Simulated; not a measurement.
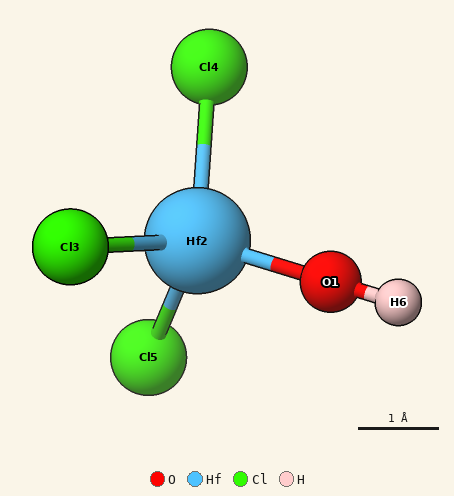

**Figure 1.** The structure as given in the input (ball-and-stick view, seen at a tilt; atoms are numbered from 1 in the order of the input). Sticks mark near contacts. Bond lengths as drawn: Cl–Hf 2.34 Å, Hf–O 1.88 Å and H–O 0.95 Å.

**HfHCl$_{3}$O: single-point calculation**

HfHCl$_{3}$O, SMILES [OH][Hf]([Cl])([Cl])[Cl], set up with RKS CAM-B3LYP-d3bjatm/def2-TZVPP.

The geometry comes from this level: PBE0-D4/def2-TZVP.

Input:
```yaml
crystal:
  periodic: [true, true, true]
  atoms:
    - {symbol: O, position_ang: [-0.515051, 0.296102, 1.342958]}
    - {symbol: Hf, position_ang: [0.148548, -0.093238, -0.373970]}
    - {symbol: Cl, position_ang: [2.032791, -1.461477, -0.178338]}
    - {symbol: Cl, position_ang: [-1.502756, -1.197428, -1.604719]}
    - {symbol: Cl, position_ang: [0.729760, 1.900905, -1.444671]}
    - {symbol: H, position_ang: [-0.851193, 0.491236, 2.212641]}
basis:
  gaussian: {orbitals: def2-TZVPP}
hamiltonian: {xc: {name: CAM-B3LYP}, dispersion: d3bjatm}
scf: {lower_state_search: full}
output: {forces: true}
```

Command:
```bash
dft run in.yaml --threads 4 --pin off --events-out ev --progress --plain --max-ram 10444MiB
```

Output:
```
Error: YAML parse error: error: line 2 column 3: crystal: missing field `lattice` (a structure is typed as `lattice` and `atoms`, a molecule's as `atoms` in Å alone, or read from a run's directory, `checkpoint`)
 --> <input>:2:3
  |
1 | crystal:
2 |   periodic: [true, true, true]
  |   ^ crystal: missing field `lattice` (a structure is typed as `lattice` and `atoms`, a molecule's as `atoms` in Å alone, or read from a run's directory, `checkpoint`)
3 |   atoms:
4 |     - {symbol: O, position_ang: [-0.515051, 0.296102, 1.342958]}
  |
```

Outcome:

```csv
quantity,value
outcome,refused by the program
hardware,"4 threads of Arm Neoverse V1, 23 GiB of memory available, shared host"
```

What went wrong:

This input holds a deliberate fault: periodic. The program refused the input: “YAML parse error: error: line 2 column 3: crystal: missing field `lattice` (a structure is typed as `lattice` and `atoms`, a molecule's as `atoms` in Å alone, or read from a run's directory, `checkpoint`) --> <input>:2:3 | 1 | crystal: 2 | periodic: [true, true, true] | ^ crystal: missing field `lattice` (a structure …”

Run time: the run behind this (6 atoms in its input) lasted 0.05 s of wall time on 4 threads of Arm Neoverse V1. The machine was shared, and the program was a development build.
